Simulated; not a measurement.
# C₄H₅FGeN₂ (SMILES Fc1cnc[c]([GeH3])n1): what the fields show

Input file:

```
crystal:
  periodic: [false, false, false]
  atoms:
    - {symbol: C, position_ang: [-0.857916, 1.373792, 1.489647]}
    - {symbol: C, position_ang: [-2.043233, 0.958355, 2.118432]}
    - {symbol: C, position_ang: [-1.862954, -1.026752, 1.014430]}
    - {symbol: C, position_ang: [-0.680061, -0.602858, 0.391373]}
    - {symbol: F, position_ang: [-0.379966, 2.587377, 1.750575]}
    - {symbol: Ge, position_ang: [0.348959, -1.712066, -0.877731]}
    - {symbol: N, position_ang: [-2.536553, -0.248263, 1.871376]}
    - {symbol: "N", position_ang: [-0.188525, 0.625356, 0.650371]}
    - {symbol: H, position_ang: [-2.569713, 1.620012, 2.814562]}
    - {symbol: H, position_ang: [-2.277397, -2.020898, 0.817264]}
    - {symbol: H, position_ang: [0.425270, -0.984572, -2.231770]}
    - {symbol: H, position_ang: [-0.363426, -3.069397, -1.044565]}
    - {symbol: H, position_ang: [1.767484, -1.925102, -0.320121]}
basis:
  gaussian:
    orbitals: def2-SVPD
hamiltonian:
  xc: {name: PBE0}
output: {forces: true, orbitals: {seedname: orbitals}}
```

Command:

```sh
dft run input.yaml --threads 4 --pin off --max-ram 7830MiB --events-out events.jsonl --progress --plain --runs-dir runs
```

Geometry: B3LYP/def2-SVP.

Theory: isolated molecule in a Gaussian basis; Kohn-Sham density functional theory, functional PBE0.

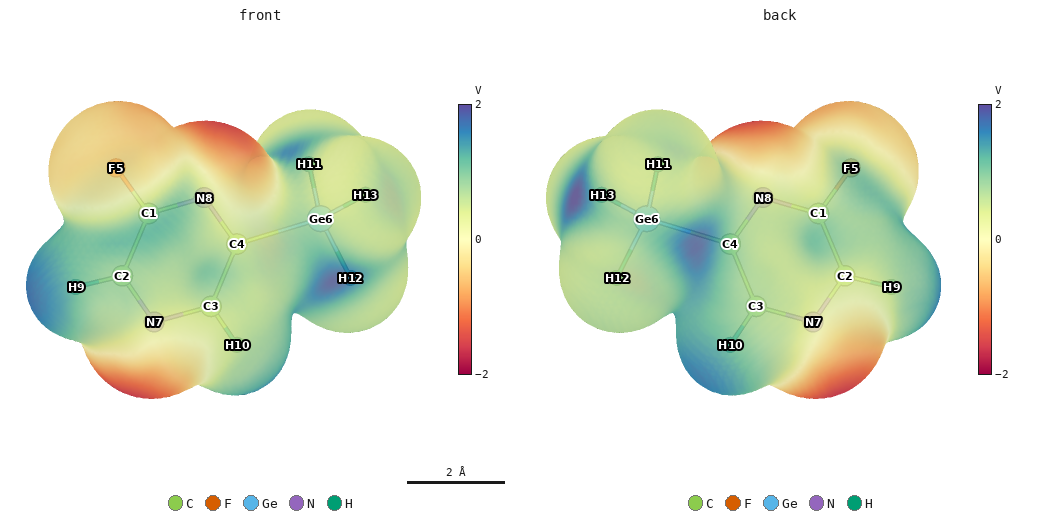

Figure 1. The electrostatic potential painted on the density surface at 0.004 e/bohr³, seen from the front and from behind; the colour scale runs from red (negative) to blue (positive).

Q: Describe the electrostatic potential map.

A: The most negative region (about −1.5 V, or −35 kcal/mol for a unit charge) lies over N7, the most positive (about +1.9 V, or +44 kcal/mol for a unit charge) over Ge6. N7 is a likely acceptor of a hydrogen bond.

Q: How polar is the molecule by this calculation?

A: Its dipole moment is 1.29 D.

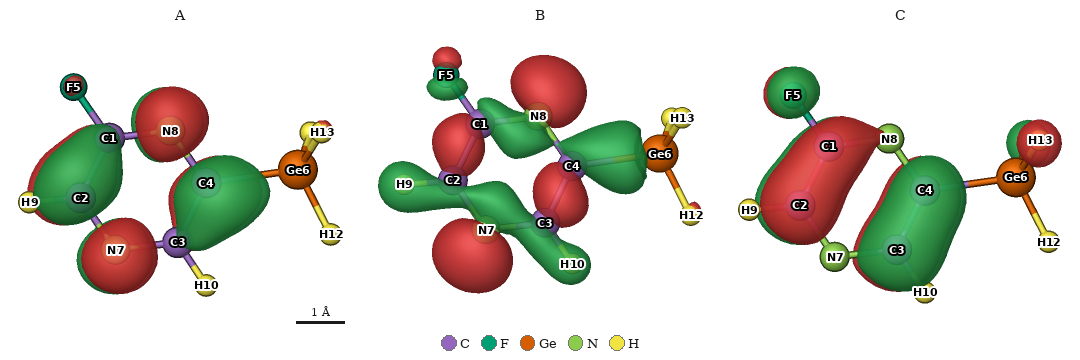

Figure 2. Three frontier orbitals at ±0.1 Å⁻³ᐟ² (green and red are the two phases), in no order.

Q: Order the three orbitals by energy and name them.

A: C is the HOMO−1 (−8.06 eV). Its weight (Hirshfeld) is mainly on C3 (about 20 %), C2 (about 20 %), C4 (about 20 %), C1 (about 15 %) and F5 (about 10 %). B is the HOMO (−7.66 eV). Its weight (Hirshfeld) is mainly on N7 (about 30 %), N8 (about 20 %), C4 (about 10 %), C3 (about 10 %), Ge6 (about 5 %) and C2 (about 5 %). A is the LUMO (−2.04 eV). By Hirshfeld shares it lies mainly on N7 (about 20 %), N8 (about 20 %), C2 (about 20 %), C4 (about 15 %), C1 (about 10 %) and C3 (about 5 %).

Q: What is the HOMO–LUMO gap?

A: 5.62 eV between the orbital energies.

The run behind this (13 atoms in its input) needed 8.7 s of wall time on 4 threads of Arm Neoverse V1. The host was shared, so the time is rough. The program was a development build.
